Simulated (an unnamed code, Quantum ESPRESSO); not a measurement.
# puckered GeSe, 1 layer: the energy at a withheld member of a series

**Set-up.** Quantum ESPRESSO 7.5, PBE, GBRV ultrasoft. Cell and atoms are first relaxed; each strained cell is then held, the other axis too, and the atoms relax in it. A periodic run with 15 Å of vacuum in the starting cell gives the vacuum levels, and bands follow along a path. The series steps strain along the second axis. Energies count from the lowest.

| strain along the second axis | energy (eV) |
| --- | --- |
| -4 % | 0.0449 |
| -3 % | 0.0248 |
| -2 % | 0.0109 |
| -1 % | 0.0028 |
| 0 % | 0.0000 |
| 1 % | 0.0022 |
| 3 % | 0.0204 |
| 4 % | 0.0357 |

To predict: What is the energy at 2 %?

By hand: The rows at 1 % and 3 % give a slope of (0.0204 − (0.0022))/(3 − (1)) = 0.0091, so a straight line gives 0.0113 eV. A parabola through these and the row at 0 % gives 0.0090 eV.

**The withheld run.** 0.0092 eV. The line misses by +0.0021 and the parabola by −0.0002 eV. The parabola does better.

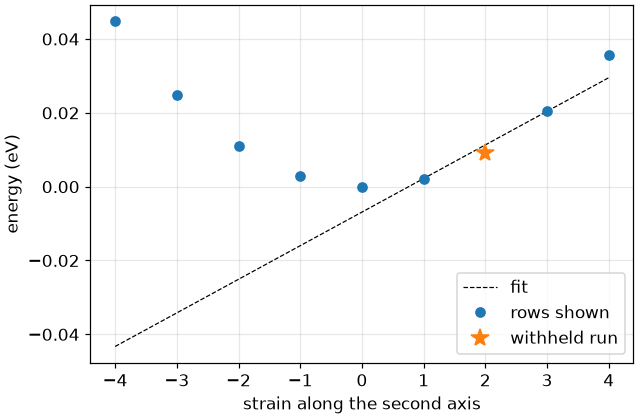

The rows shown, the fit and the withheld run.

Caveats: Semilocal gaps are too small; the 1×1 cell can't ripple over many cells under compression as a free sheet would. No spin-orbit coupling.

Measured cost of this study's runs, whether or not they are used above (PBE, GeSe, 4 atoms), all on 4 MPI ranks of Arm Neoverse N1, shared host:

| program | run | k-mesh | cutoff | runs | wall time |
| --- | --- | --- | --- | --- | --- |
| Quantum ESPRESSO's pw.x | relaxation of atoms | 8×8×1 | 50 Ry | 9 | 86 s to 14 min each |
| Quantum ESPRESSO's pw.x | SCF | 8×8×1 | 40 Ry | 9 | 56 to 63 s each |
| Quantum ESPRESSO's pp.x | post-processing | – | – | 9 | 1.4 to 1.5 s each |
| Quantum ESPRESSO's pw.x | bands at fixed density | – | 40 Ry | 9 | 97 s to 1.7 min each |

Each time is that of one step. Some steps read the files of earlier runs, which need not all be listed here.
